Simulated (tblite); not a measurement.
# Run report: Ti10H4S22, geometry relaxation (part 1 of 4)

System: Ti10H4S22.
Method: GFN1-xTB geometry optimisation, gas phase (tblite 0.8.0).

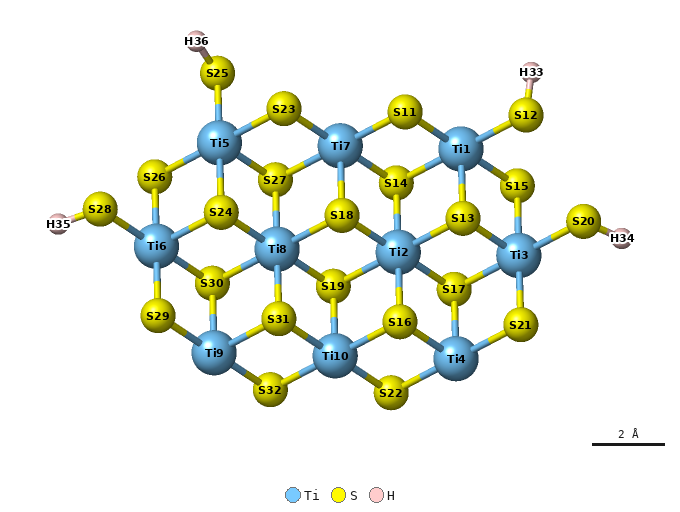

**Figure 1.** The input geometry (ball-and-stick view, seen at a tilt; atoms are numbered from 1 in the order of the input). Sticks mark near contacts. Bond lengths as drawn: H–S 1.37 Å and S–Ti 2.42 to 2.44 Å.

Input file
```
{"job": {"kind": "relax", "xc": "GFN1-xTB", "basis": "xTB"}, "charge": 0, "multiplicity": 1}
Ti    -3.324600     2.316500     0.126600
Ti    -1.627700    -0.632200     0.121300
Ti    -5.029300    -0.637100     0.129200
Ti    -3.330200    -3.583600     0.122000
Ti     3.489500     2.317100     0.131600
Ti     5.192200    -0.635300     0.125600
Ti     0.080600     2.320000     0.124900
Ti     1.788900    -0.632100     0.129700
Ti     3.493200    -3.590100     0.127800
Ti     0.077700    -3.588800     0.129800
S     -1.626600     3.301500    -1.303900
S     -5.037000     3.300700    -1.301800
S     -3.332900     0.350300    -1.296800
S     -1.622300     1.333300     1.555500
S     -5.036700     1.339000     1.558400
S     -1.626400    -2.603000    -1.295500
S     -3.329100    -1.617300     1.559100
S      0.079400     0.346200    -1.302800
S      0.079900    -1.617400     1.560700
S     -6.736700     0.350500    -1.299100
S     -5.036800    -2.599800    -1.300300
S     -1.625400    -4.570900     1.558000
S      1.788900     3.307300    -1.295200
S      3.486300     0.345300    -1.303300
S      3.491000     4.289700     1.559100
S      5.189400     1.333000     1.560700
S      1.786200     1.336200     1.557500
S      6.899900     0.350200    -1.300600
S      5.196100    -2.603200    -1.303800
S      3.491600    -1.618800     1.561600
S      1.789100    -2.603000    -1.302900
S      1.783600    -4.571100     1.558400
H     -5.198700     4.509100    -0.675000
H     -7.863800    -0.093900    -0.655700
H      8.028100    -0.090800    -0.662700
H      4.166000     5.164800     0.746200
```

The first line tells a small driver script what to run in tblite; the rest is the geometry in Å.

Hardware: 8 CPU threads, shared host.

Launched with:
```bash
OMP_NUM_THREADS=8 python <driver script> task.json out
```

What the program printed
```
step      E/eV     max force
  0   -2647.41243    2.179
  1   -2648.42752    1.992
  2   -2650.89345    2.340
  3   -2651.33486    0.775
  4   -2651.52793    0.640
  5   -2651.85339    0.955
  6   -2652.04676    1.013
  7   -2652.27869    0.785
  8   -2652.40571    0.580
  9   -2652.47612    0.454
 10   -2652.52882    0.414
 11   -2652.55970    0.263
 12   -2652.58274    0.293
 13   -2652.61265    0.342
 14   -2652.64316    0.384
 15   -2652.67097    0.273
 16   -2652.69268    0.310
 17   -2652.71037    0.283
 18   -2652.72824    0.309
 19   -2652.74378    0.271
 20   -2652.75546    0.225
 21   -2652.76739    0.214
 22   -2652.78097    0.258
 23   -2652.79677    0.279
 24   -2652.81398    0.245
 25   -2652.82992    0.232
 26   -2652.84394    0.188
 27   -2652.85646    0.195
 28   -2652.86516    0.168
 29   -2652.87237    0.163
 30   -2652.88115    0.167
 31   -2652.89106    0.247
 32   -2652.90188    0.292
 33   -2652.91285    0.279
 34   -2652.92450    0.208
 35   -2652.93859    0.233
 36   -2652.95539    0.408
 37   -2652.87363    1.587
 38   -2652.97246    0.247
 39   -2652.98171    0.222
 40   -2652.98427    0.999
 41   -2653.01416    0.157
 42   -2653.02261    0.158
 43   -2653.03778    0.454
 44   -2653.04683    0.183
 45   -2653.05878    0.161
 46   -2653.06844    0.173
 47   -2653.08136    0.239
 48   -2653.09187    0.242
 49   -2653.11058    0.243
 50   -2653.12751    0.250
 51   -2653.14532    0.264
 52   -2653.16111    0.221
 53   -2653.15590    0.868
 54   -2653.18580    0.225
 55   -2653.19512    0.172
 56   -2653.21404    0.389
 57   -2653.22170    0.214
 58   -2653.23001    0.180
 59   -2653.24497    0.144
 60   -2653.25039    0.144
 61   -2653.25926    0.148
 62   -2653.26463    0.164
 63   -2653.27110    0.160
 64   -2653.27898    0.207
 65   -2653.28811    0.194
 66   -2653.29882    0.217
 67   -2653.30948    0.252
 68   -2653.32550    0.205
 69   -2653.33697    0.482
 70   -2653.35182    0.187
 71   -2653.36127    0.186
 72   -2653.37615    0.221
 73   -2653.38366    0.233
 74   -2653.39450    0.176
 75   -2653.39898    0.242
 76   -2653.40575    0.168
 77   -2653.41214    0.158
 78   -2653.42071    0.138
 79   -2653.42413    0.126
 80   -2653.42971    0.108
 81   -2653.43291    0.109
 82   -2653.43642    0.108
 83   -2653.43959    0.115
 84   -2653.44325    0.122
 85   -2653.44693    0.111
 86   -2653.45217    0.116
 87   -2653.45600    0.131
 88   -2653.46292    0.187
 89   -2653.46942    0.170
 90   -2653.47727    0.299
 91   -2653.48219    0.302
 92   -2653.49062    0.360
 93   -2653.49993    0.219
 94   -2653.51078    0.222
 95   -2653.51798    0.152
 96   -2653.52292    0.296
 97   -2653.52792    0.153
 98   -2653.53096    0.086
 99   -2653.53685    0.127
100   -2653.53869    0.097
101   -2653.54138    0.074
102   -2653.54292    0.079
103   -2653.54449    0.062
104   -2653.54565    0.061
105   -2653.54677    0.055
106   -2653.54766    0.058
107   -2653.54833    0.038
108   -2653.54890    0.042
109   -2653.54953    0.047
110   -2653.55023    0.047
111   -2653.55075    0.044
112   -2653.55110    0.038
113   -2653.55138    0.038
114   -2653.55167    0.031
115   -2653.55197    0.043
116   -2653.55224    0.045
117   -2653.55248    0.032
118   -2653.55269    0.020
119   -2653.55287    0.023
120   -2653.55298    0.023
121   -2653.55306    0.018
```

Trajectory as extended XYZ (Å, eV, eV/Å), 23 of the 24 frames kept, from step=0 to step=121
```
36
Properties=species:S:1:pos:R:3:forces:R:3 step=0 energy=-2647.41243
Ti   -3.3246    2.3165    0.1266   -0.7740  -0.6610  -1.2110
Ti   -1.6277   -0.6322    0.1213    0.0630   0.5300   0.3410
Ti   -5.0293   -0.6371    0.1292    0.1950   1.5280  -0.9530
Ti   -3.3302   -3.5836    0.1220    0.7970   1.9400   0.0270
Ti    3.4895    2.3171    0.1316   -0.6880   0.1210   1.4000
Ti    5.1922   -0.6353    0.1256   -0.2770   1.3960  -1.1520
Ti    0.0806    2.3200    0.1249    0.0490   0.0000  -2.1780
Ti    1.7889   -0.6321    0.1297    0.0390   0.4860   0.0520
Ti    3.4932   -3.5901    0.1278   -0.7600   1.9400  -0.0730
Ti    0.0777   -3.5888    0.1298    0.0630   0.3940   2.1420
S    -1.6266    3.3015   -1.3039    0.1490  -0.6220   1.7270
S    -5.0370    3.3007   -1.3018    0.3950   0.6840   1.0250
S    -3.3329    0.3503   -1.2968   -0.2090   0.1070   1.2360
S    -1.6223    1.3333    1.5555    0.1850  -0.0370  -0.8110
S    -5.0367    1.3390    1.5584    0.6780  -0.6510  -0.9770
S    -1.6264   -2.6030   -1.2955   -0.2030  -0.6060   0.7820
S    -3.3291   -1.6173    1.5591   -0.2520  -0.7900  -0.9740
S     0.0794    0.3462   -1.3028   -0.0010   0.0500   1.1540
S     0.0799   -1.6174    1.5607    0.0160  -0.3790  -1.2940
S    -6.7367    0.3505   -1.2991   -0.3870  -0.7160   1.0300
S    -5.0368   -2.5998   -1.3003    0.7010  -0.6190   1.4820
S    -1.6254   -4.5709    1.5580   -0.4720   0.3470  -1.6340
S     1.7889    3.3073   -1.2952   -0.0110  -0.7650   1.3110
S     3.4863    0.3453   -1.3033    0.3360  -0.1440   1.1150
S     3.4910    4.2897    1.5591    0.6410   0.1150  -1.1520
S     5.1894    1.3330    1.5607   -0.4740  -0.6990  -1.2930
S     1.7862    1.3362    1.5575    0.1830  -0.0070  -1.0390
S     6.8999    0.3502   -1.3006    0.3700  -0.6970   1.0160
S     5.1961   -2.6032   -1.3038   -0.7300  -0.7040   1.5540
S     3.4916   -1.6188    1.5616    0.2930  -0.7550  -0.9810
S     1.7891   -2.6030   -1.3029    0.1590  -0.6590   0.8960
S     1.7836   -4.5711    1.5584    0.4490   0.3470  -1.6330
H    -5.1987    4.5091   -0.6750   -0.0090  -0.7330  -0.5180
H    -7.8638   -0.0939   -0.6557    0.6360   0.3700  -0.5330
H     8.0281   -0.0908   -0.6627   -0.6150   0.3530  -0.5180
H     4.1660    5.1648    0.7462   -0.5340  -0.4640   0.6320
36
Properties=species:S:1:pos:R:3:forces:R:3 step=1 energy=-2648.42752
Ti   -3.3357    2.3070    0.1093   -0.7550  -0.6260  -1.0340
Ti   -1.6268   -0.6246    0.1262    0.0440   0.4700   0.3850
Ti   -5.0265   -0.6153    0.1155    0.1540   1.3770  -0.8340
Ti   -3.3189   -3.5559    0.1224    0.7060   1.7720  -0.0210
Ti    3.4797    2.3189    0.1516   -0.6000   0.0950   1.3230
Ti    5.1882   -0.6154    0.1091   -0.2460   1.2470  -1.0580
Ti    0.0813    2.3200    0.0938    0.0790   0.0010  -1.9910
Ti    1.7895   -0.6251    0.1304    0.0940   0.3970   0.0470
Ti    3.4823   -3.5623    0.1268   -0.6690   1.7740  -0.1030
Ti    0.0786   -3.5832    0.1604    0.0530   0.2960   1.9620
S    -1.6245    3.2926   -1.2792    0.1550  -0.5360   1.5700
S    -5.0314    3.3105   -1.2872    0.4130   0.2370   0.7250
S    -3.3358    0.3518   -1.2792   -0.1760   0.0930   0.9840
S    -1.6196    1.3328    1.5439    0.1720  -0.0410  -0.7710
S    -5.0271    1.3297    1.5444    0.6370  -0.6080  -0.8910
S    -1.6293   -2.6117   -1.2843   -0.1250  -0.5020   0.6830
S    -3.3327   -1.6286    1.5452   -0.2270  -0.6520  -0.8500
S     0.0794    0.3469   -1.2864    0.0000   0.0000   0.9490
S     0.0801   -1.6229    1.5422    0.0140  -0.2840  -1.0770
S    -6.7422    0.3402   -1.2844    0.0050  -0.5110   0.7150
S    -5.0268   -2.6087   -1.2791    0.6420  -0.5680   1.4080
S    -1.6321   -4.5660    1.5346   -0.4080   0.2870  -1.5020
S     1.7887    3.2963   -1.2765   -0.0450  -0.6980   1.1810
S     3.4911    0.3432   -1.2874    0.2840  -0.0960   0.9580
S     3.5001    4.2914    1.5427    0.3660  -0.1980  -0.7580
S     5.1827    1.3230    1.5422   -0.4430  -0.6260  -1.1790
S     1.7888    1.3361    1.5427    0.1250  -0.0190  -0.8880
S     6.9052    0.3402   -1.2861   -0.0150  -0.4950   0.7010
S     5.1857   -2.6133   -1.2816   -0.6680  -0.6610   1.4690
S     3.4958   -1.6296    1.5476    0.2650  -0.6200  -0.8640
S     1.7914   -2.6125   -1.2901    0.0900  -0.5480   0.7820
S     1.7900   -4.5662    1.5351    0.3840   0.2870  -1.5020
H    -5.1989    4.4987   -0.6824   -0.0550  -0.2720  -0.2690
H    -7.8547   -0.0887   -0.6633    0.2150   0.1860  -0.2760
H     8.0193   -0.0858   -0.6701   -0.2040   0.1720  -0.2650
H     4.1584    5.1582    0.7553   -0.2590  -0.1270   0.2900
36
Properties=species:S:1:pos:R:3:forces:R:3 step=2 energy=-2650.89345
Ti   -3.4109    2.2445    0.0045   -0.2480   0.0370   0.4060
Ti   -1.6222   -0.5773    0.1639   -0.0980  -0.0960   0.5140
Ti   -5.0107   -0.4768    0.0313   -0.2970  -0.6430   0.1100
Ti   -3.2477   -3.3780    0.1209    0.0220  -0.6070  -0.5100
Ti    3.4190    2.3286    0.2839    0.3090  -0.0720   0.3160
Ti    5.1634   -0.4898    0.0029    0.3050  -0.7080  -0.0520
Ti    0.0888    2.3201   -0.1061    0.3740  -0.4560   0.3110
Ti    1.7982   -0.5847    0.1352    0.3330  -0.3670  -0.0150
Ti    3.4148   -3.3842    0.1169   -0.0300  -0.5490  -0.3180
Ti    0.0840   -3.5526    0.3573   -0.0720  -0.8510  -0.1080
S    -1.6092    3.2384   -1.1214   -0.5420   0.4380   0.1600
S    -4.9906    3.3393   -1.2116    0.3030  -1.8020  -0.8520
S    -3.3537    0.3612   -1.1785    0.5840  -0.2730  -1.1530
S    -1.6024    1.3287    1.4670    0.0360   0.1000  -0.3740
S    -4.9633    1.2688    1.4549    0.2930   0.0390   0.0710
S    -1.6426   -2.6627   -1.2153    0.8840   0.3730  -0.3780
S    -3.3556   -1.6950    1.4594   -0.1520   1.4200   0.8130
S     0.0794    0.3475   -1.1897    0.0150  -0.6540  -0.5060
S     0.0815   -1.6522    1.4327    0.0360   1.1800   0.6800
S    -6.7464    0.2870   -1.2097    1.6880   0.6100  -1.0030
S    -4.9623   -2.6657   -1.1385   -0.1660  -0.0290   0.6190
S    -1.6734   -4.5368    1.3839   -0.1720  -0.3440  -0.4190
S     1.7847    3.2263   -1.1577    0.3800   0.1280  -0.1160
S     3.5199    0.3331   -1.1904   -0.7110   0.5610  -0.5290
S     3.5398    4.2754    1.4628   -0.9550  -1.5630   1.3230
S     5.1383    1.2600    1.4238   -0.1440   0.1710  -0.0760
S     1.8019    1.3343    1.4527   -0.6610  -0.1690   0.3840
S     6.9083    0.2886   -1.2127   -1.5960   0.5780  -1.0180
S     5.1186   -2.6795   -1.1348    0.2230  -0.1510   0.5630
S     3.5224   -1.6928    1.4604    0.1340   1.3200   0.6730
S     1.8012   -2.6682   -1.2111   -0.8920   0.4020  -0.3920
S     1.8289   -4.5369    1.3844    0.2240  -0.3570  -0.3970
H    -5.2037    4.4661   -0.7121   -0.3610   1.9950   0.8290
H    -7.8283   -0.0680   -0.6938   -1.9130  -0.6560   0.8850
H     7.9941   -0.0666   -0.6994    1.8020  -0.6340   0.8620
H     4.1294    5.1416    0.7882    1.0650   1.6280  -1.3020
36
Properties=species:S:1:pos:R:3:forces:R:3 step=3 energy=-2651.33486
Ti   -3.4021    2.2543    0.0239   -0.3100  -0.2380   0.0760
Ti   -1.6239   -0.5852    0.1634   -0.0800   0.0520   0.4760
Ti   -5.0160   -0.5040    0.0447   -0.0050  -0.0910  -0.0860
Ti   -3.2578   -3.4108    0.1159    0.2020   0.2320  -0.2420
Ti    3.4311    2.3265    0.2675    0.0330  -0.1280   0.4950
Ti    5.1703   -0.5158    0.0181   -0.0280  -0.1710  -0.2970
Ti    0.0915    2.3152   -0.0732    0.2720  -0.2750  -0.2990
Ti    1.8001   -0.5943    0.1343    0.2730  -0.1680   0.0010
Ti    3.4243   -3.4164    0.1152   -0.2020   0.2340  -0.1590
Ti    0.0824   -3.5659    0.3271   -0.0450  -0.3310   0.3820
S    -1.6174    3.2509   -1.1429   -0.2280   0.1700   0.4900
S    -4.9937    3.3182   -1.2306    0.0610  -0.3190  -0.1330
S    -3.3448    0.3569   -1.2048    0.2650  -0.1480  -0.5620
S    -1.6046    1.3305    1.4745    0.0670   0.0550  -0.4260
S    -4.9697    1.2783    1.4689    0.3280  -0.1360  -0.1450
S    -1.6315   -2.6515   -1.2294    0.5570   0.1490  -0.0640
S    -3.3539   -1.6703    1.4805   -0.1280   0.6250   0.1980
S     0.0796    0.3406   -1.2087    0.0170  -0.4400  -0.2120
S     0.0817   -1.6355    1.4555    0.0370   0.5610   0.2350
S    -6.7300    0.3005   -1.2300    0.2840   0.0780  -0.2150
S    -4.9736   -2.6576   -1.1529    0.0130  -0.1520   0.7550
S    -1.6694   -4.5446    1.4017   -0.1910  -0.2180  -0.5840
S     1.7896    3.2380   -1.1764    0.1750  -0.0880   0.1800
S     3.5081    0.3404   -1.2100   -0.3080   0.3280  -0.1200
S     3.5251    4.2629    1.4868   -0.0780  -0.3020   0.2630
S     5.1433    1.2710    1.4405   -0.1760  -0.0380  -0.3080
S     1.7931    1.3329    1.4697   -0.4170  -0.1030   0.0990
S     6.8930    0.3015   -1.2330   -0.2750   0.0710  -0.2570
S     5.1309   -2.6712   -1.1507    0.0150  -0.2620   0.7290
S     3.5200   -1.6696    1.4803    0.1340   0.6080   0.1290
S     1.7904   -2.6560   -1.2268   -0.5540   0.1560  -0.0600
S     1.8258   -4.5449    1.4024    0.2200  -0.2240  -0.5730
H    -5.2066    4.4898   -0.7001   -0.0860   0.4860   0.1600
H    -7.8504   -0.0771   -0.6812   -0.4550  -0.1600   0.1750
H     8.0149   -0.0752   -0.6872    0.4280  -0.1640   0.1890
H     4.1436    5.1596    0.7712    0.1850   0.3520  -0.2890
36
Properties=species:S:1:pos:R:3:forces:R:3 step=4 energy=-2651.52793
Ti   -3.4127    2.2467    0.0195   -0.1880  -0.2220   0.1050
Ti   -1.6252   -0.5816    0.1751   -0.0940   0.0340   0.4070
Ti   -5.0162   -0.4990    0.0381    0.0870  -0.1860  -0.0580
Ti   -3.2497   -3.3980    0.1101    0.2280   0.2010  -0.1520
Ti    3.4288    2.3249    0.2850    0.0320  -0.1710   0.3480
Ti    5.1694   -0.5131    0.0062   -0.0950  -0.2600  -0.2340
Ti    0.0976    2.3089   -0.0897    0.2290  -0.3170  -0.1650
Ti    1.8061   -0.5956    0.1346    0.2300  -0.1600  -0.0070
Ti    3.4164   -3.4034    0.1109   -0.2420   0.1750  -0.0700
Ti    0.0818   -3.5723    0.3455   -0.0570  -0.1770   0.2210
S    -1.6224    3.2517   -1.1241   -0.2350   0.2140   0.4190
S    -4.9892    3.3100   -1.2300   -0.1170   0.1870  -0.0050
S    -3.3395    0.3541   -1.2111    0.2370  -0.1680  -0.5690
S    -1.6023    1.3315    1.4613    0.0560   0.0810  -0.3440
S    -4.9592    1.2724    1.4610    0.2550  -0.0910  -0.0340
S    -1.6202   -2.6513   -1.2273    0.5640   0.1660  -0.0840
S    -3.3581   -1.6593    1.4812   -0.1030   0.5810   0.2010
S     0.0799    0.3312   -1.2073    0.0220  -0.4370  -0.2650
S     0.0825   -1.6240    1.4543    0.0500   0.4520   0.2700
S    -6.7210    0.2999   -1.2313   -0.2340  -0.0310  -0.0650
S    -4.9699   -2.6638   -1.1294   -0.1030  -0.1150   0.6210
S    -1.6759   -4.5474    1.3809   -0.1970  -0.2900  -0.4470
S     1.7939    3.2325   -1.1662    0.2340  -0.0160   0.0720
S     3.5023    0.3471   -1.2074   -0.2880   0.3180  -0.1710
S     3.5239    4.2526    1.4895    0.1760   0.1770   0.0540
S     5.1371    1.2669    1.4275   -0.1090  -0.0040  -0.1970
S     1.7848    1.3305    1.4667   -0.4350  -0.0970   0.1670
S     6.8844    0.3008   -1.2351    0.2320  -0.0360  -0.1210
S     5.1277   -2.6802   -1.1275    0.1420  -0.2110   0.5830
S     3.5244   -1.6591    1.4793    0.1170   0.5850   0.1480
S     1.7789   -2.6558   -1.2240   -0.5520   0.1740  -0.0950
S     1.8329   -4.5479    1.3819    0.2360  -0.2960  -0.4400
H    -5.2095    4.5012   -0.6973    0.0110   0.0190  -0.0400
H    -7.8616   -0.0800   -0.6780   -0.0050  -0.0160  -0.0370
H     8.0253   -0.0783   -0.6838   -0.0130  -0.0250  -0.0150
H     4.1476    5.1690    0.7651   -0.0710  -0.0370   0.0000
36
Properties=species:S:1:pos:R:3:forces:R:3 step=5 energy=-2651.85339
Ti   -3.4389    2.2250    0.0126    0.0940  -0.1560   0.0100
Ti   -1.6305   -0.5731    0.2097   -0.1140  -0.0180   0.1310
Ti   -5.0132   -0.4937    0.0222    0.2750  -0.2790  -0.0870
Ti   -3.2258   -3.3657    0.0948    0.3700   0.2290   0.1250
Ti    3.4244    2.3168    0.3301   -0.0810  -0.1820   0.0160
Ti    5.1646   -0.5146   -0.0247   -0.2330  -0.3240  -0.1530
Ti    0.1161    2.2867   -0.1283    0.0570  -0.3730   0.0370
Ti    1.8240   -0.6020    0.1349    0.0720  -0.0670  -0.0320
Ti    3.3924   -3.3714    0.1010   -0.4000   0.1510   0.1790
Ti    0.0788   -3.5886    0.3894   -0.0600   0.3170  -0.1280
S    -1.6394    3.2592   -1.0734   -0.1540   0.2500   0.3160
S    -4.9840    3.3019   -1.2275   -0.3890   0.8220   0.1050
S    -3.3221    0.3434   -1.2386    0.1050  -0.1820  -0.4340
S    -1.5959    1.3363    1.4251    0.0310   0.1740  -0.0980
S    -4.9309    1.2578    1.4444    0.0330  -0.0270   0.2320
S    -1.5816   -2.6465   -1.2250    0.4860   0.1570  -0.0580
S    -3.3694   -1.6212    1.4878   -0.0240   0.3250   0.1320
S     0.0812    0.3000   -1.2109    0.0290  -0.3600  -0.3080
S     0.0858   -1.5891    1.4584    0.0840   0.0540   0.2960
S    -6.7124    0.2967   -1.2342   -0.8690  -0.1560   0.1150
S    -4.9659   -2.6799   -1.0646   -0.4130  -0.0350   0.2640
S    -1.6955   -4.5616    1.3260   -0.2220  -0.4630  -0.1160
S     1.8102    3.2212   -1.1433    0.3500   0.1260  -0.1390
S     3.4826    0.3694   -1.2066   -0.1530   0.2360  -0.2200
S     3.5280    4.2391    1.4946    0.4700   0.8210  -0.1340
S     5.1217    1.2583    1.3957    0.1010   0.0010   0.0570
S     1.7558    1.3229    1.4648   -0.4070  -0.0600   0.2560
S     6.8767    0.2972   -1.2413    0.8590  -0.1590   0.0340
S     5.1259   -2.7045   -1.0642    0.4610  -0.0940   0.2150
S     3.5369   -1.6217    1.4810    0.0680   0.3820   0.1130
S     1.7401   -2.6510   -1.2206   -0.4470   0.1560  -0.1060
S     1.8547   -4.5625    1.3277    0.2570  -0.4600  -0.1290
H    -5.2145    4.5218   -0.6943    0.1480  -0.5660  -0.2700
H    -7.8815   -0.0854   -0.6743    0.5570   0.1520  -0.2910
H     8.0431   -0.0841   -0.6790   -0.5680   0.1400  -0.2660
H     4.1522    5.1848    0.7548   -0.3740  -0.5320   0.3400
```

The GFN1-xTB geometry optimisation behind this (36 atoms in its input) needed 2.1 min (wall time) on 8 threads of Intel Xeon Platinum 8259CL, with a peak memory of 0.17 GiB. The machine was shared with other jobs.
